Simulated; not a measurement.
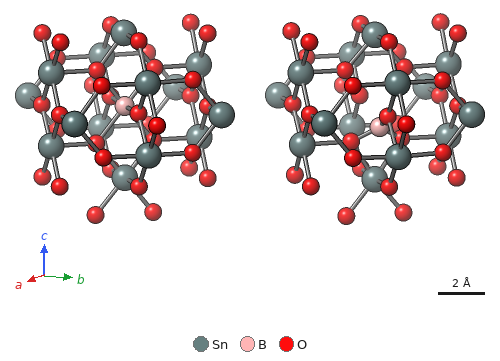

Two geometries of a defect cell of composition Sn₂₃BO₄₈ (cell charge +1), drawn at one scale. One is the start of a relaxation, the other its converged end. A ball-and-stick model of the atoms within 5.0 Å of the atom that moves most (axes of the cell of the calculation (origin shifted)), seen from a free direction.

Level of theory: DFT, PBEsol, PAW, plane waves. Settings: plane-wave cutoff 420 eV; k-point mesh 1 × 1 × 1; mesh shifted by (0.25, 0.25, 0.25); collinear spin; atoms relaxed in a fixed cell; force threshold 0.03 eV/Å; at most 80 steps.

Which of the two is the end point?

Answer. The right one is the relaxed one. The energy falls by 5.041 eV per cell of the calculation in 12 geometry steps. The largest force component goes from 2.2 to 0.028 eV/Å. The B atom moves most: 1.05 Å along [1 1 −2]. By element the largest moves are B 1.05 Å, O 0.29 Å, Sn 0.12 Å. The cell doesn't change. Near-neighbour distances that change, for instance: B–O 2.083 → 2.916 Å, B–O 2.109 → 2.915 Å, B–O 2.123 → 2.884 Å, B–O 2.047 → 1.391 Å. Bond angles that change, for instance: O–Sn–O 78.1° → 65.0°, O–Sn–O 179.5° → 170.3°, Sn–O–Sn 129.3° → 120.5°. The program noted that the starting moments weren't kept. The run may lie on a higher electronic state than the lowest, so the end point isn't shown to be the ground-state structure. Cost: 23 s on 1 × NVIDIA GB200 with 8 threads of Arm Neoverse-V2, peak memory 2.4 GiB.

Limits of the set-up: the cell is charged, on a uniform background, and energies carry no finite-size correction.
